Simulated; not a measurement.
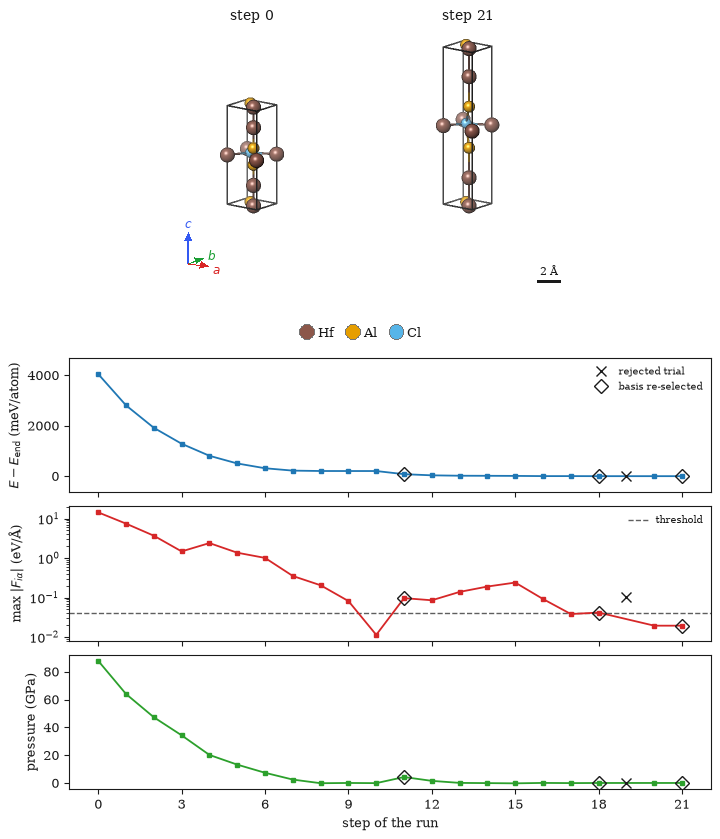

First and last geometry of a relaxation of a crystal of Hf₄Al₃Cl (a generated structure, set up in P-6m2) (coarse preliminary run), with the history of the run. A ball-and-stick model of the cell of the calculation, seen slightly off an axis.

Theory: DFT PBE, scalar-relativistic, plane waves, PAW. Settings: plane-wave cutoff 420 eV; k-point mesh 6 × 6 × 2; occupations gaussian; smearing width 0.1 eV; no spin polarisation; cell and atoms relaxed; force threshold 0.04 eV/Å; at most 70 steps.

### Did the run converge, and what did it change?

It converged. The largest moves relative to the cell, 0.65 Å, are those of Al atoms. Largest moves by element: Al 0.65 Å, Hf 0.40 Å. Cl stays in place. The drawn cell changes as follows: a = b 4.430 → 4.360 Å (−1.6 %), c 8.904 → 14.187 Å (+59.3 %); the volume changes by +54.4 %. Near-neighbour distances that change, for instance: Al–Al 1.512 → 3.711 Å, Al–Hf 1.851 → 2.704 Å, Hf–Hf 1.844 → 2.534 Å, Al–Cl 2.667 → 3.127 Å. The space group stays P-6m2 (No. 187). Over 17 accepted moves (21 points after the start) the energy falls by 4048 meV per atom. The largest force component goes from 14 to 0.019 eV/Å. Pressure: 87.82 GPa at the start and 0.06 GPa at the end. The line search rejected the trial step at point 19 of the run, counted from 0. At 3 points the geometry stayed and the basis and grid were re-selected for the new cell (energy shift of 125 meV per atom at most each time). The run took 6.7 min on 1 thread of AMD EPYC 7B13 (Zen 3), on a shared host, peak memory 0.58 GiB.
